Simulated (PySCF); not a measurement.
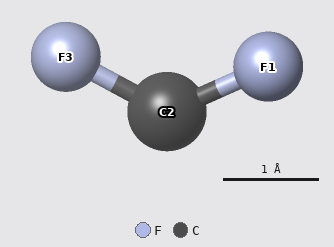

*The input geometry (ball-and-stick view, seen at a tilt; atoms are numbered from 1 in the order of the input).*

Frequency calculation, with input and output: CF₂ (charge +1)

CF₂, charge +1, multiplicity 2, SMILES F[C+]F, computed with PBE0/def2-TZVP, UKS, dispersion D4 (PySCF 2.14.0).

The geometry was optimised with PBE0-D4/def2-TZVP symmetrised. Figures and captions count atoms from 1; the log counts them from 0 in places.

### Input file (calc.py)
```python
from pyscf import gto, dft, symm
from pyscf.hessian import thermo

molecule = gto.M(
    atom='input.xyz',
    spin=1,
    max_memory=1860,
    basis='def2-tzvp',
    charge=1,
    verbose=3,
)

mf = dft.UKS(molecule)
mf.xc = 'pbe0'
mf = mf.density_fit(auxbasis='def2-universal-jkfit')
mf.conv_tol = 1e-09
mf.max_cycle = 100
mf.disp = 'd4'
mf.grids.level = 4
mf.kernel()

energy = mf.e_tot
print('Final energy', energy)
hess = mf.Hessian().kernel()
modes = thermo.harmonic_analysis(molecule, hess)
thermo.dump_normal_mode(molecule, modes)
symm.geom.TOLERANCE = 1e-3  # for the symmetry number
th = thermo.thermo(mf, modes['freq_au'], 298.15, 101325)
thermo.dump_thermo(molecule, th)
```

### File input.xyz
```
3

F      0.397191     0.953317     0.326954
C      0.311785    -0.245780     0.160581
F     -0.594298    -0.797932    -0.428471
```

Hardware: 1 thread of Arm Neoverse V1, 24 GiB of memory available, shared host.

Launch command:
```bash
OMP_NUM_THREADS=1 python calc.py
```

### Log
```
WARN: HOMO -0.225491226490227 >= LUMO -0.225491226490213

converged SCF energy = -237.163294518881  <S^2> = 0.75323754  2S+1 = 2.0032349
Final energy -237.1632945188811

WARN: DFTD4 does not support analytical Hessian, using finite difference.

WARN: Mole.unit (angstrom) is changed to Bohr

Mode                                 0                   1                   2
Irrep
Freq [cm^-1]                      650.7598           1394.7738           1725.5896
Reduced mass [au]                  16.4248             14.7809             13.4299
Force const [Dyne/A]                4.0982             16.9418             23.5612
Char temp [K]                     936.2984           2006.7690           2482.7393
Normal mode                   x     y     z       x     y     z       x     y     z
       0   F                 0.09  0.08  0.06    0.00 -0.12 -0.01   -0.01 -0.09 -0.01
       1   C                -0.11  0.09 -0.06   -0.15  0.12 -0.08    0.11  0.20  0.09
       2   F                -0.03 -0.13 -0.03    0.09  0.04  0.06   -0.06 -0.04 -0.04
temperature 298.1500 [K]
pressure 101325.00 [Pa]
Rotational constants [GHz] 174.31855 11.51417 10.80075
Symmetry number 2
Zero-point energy (ZPE) 0.00859 [Eh]   22556.326 [J/mol]
                           tot       elec      trans        rot        vib
Entropy [J/mol/K]       243.838      5.763    157.537     78.893      1.644
Cv [J/mol/K]             29.409      0.000     12.472     12.472      4.466
Cp [J/mol/K]             37.724      0.000     20.786     12.472      4.466
Internal energy [J/mol]                      3718.434   3718.434  22933.320
Internal energy [Eh]   -237.15173  -237.16329
Enthalpy [J/mol]                             6197.391   3718.434  22933.320
Enthalpy [Eh]          -237.15078
Gibbs free energy [J/mol]                  -40772.357 -19803.491  22443.119
Gibbs free energy [Eh] -237.17847
```

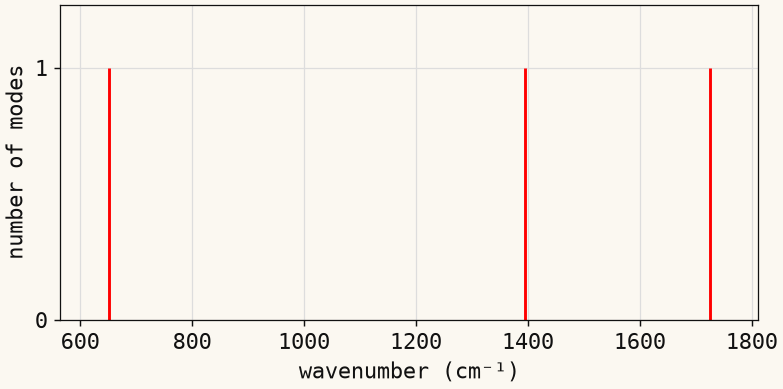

*Harmonic vibrational wavenumbers from the force constants; neighbouring modes closer than 5 cm⁻¹ are counted in one stick.*

3 modes from 651 to 1726 cm⁻¹, none imaginary.

### Results in brief

- outcome: converged
- total energy: −237.163295 hartree
- dispersion energy: −0.000467 hartree
- basis functions: 93
- ⟨S²⟩: 0.753
- zero-point energy: 0.008591 hartree
- wavenumbers, lowest and highest: 651 and 1726 cm⁻¹
- wall time: 2.4 min
- peak memory: 1.4 GiB

### Notes

Further notes kept with the run: dipole of an ion depends on the origin.
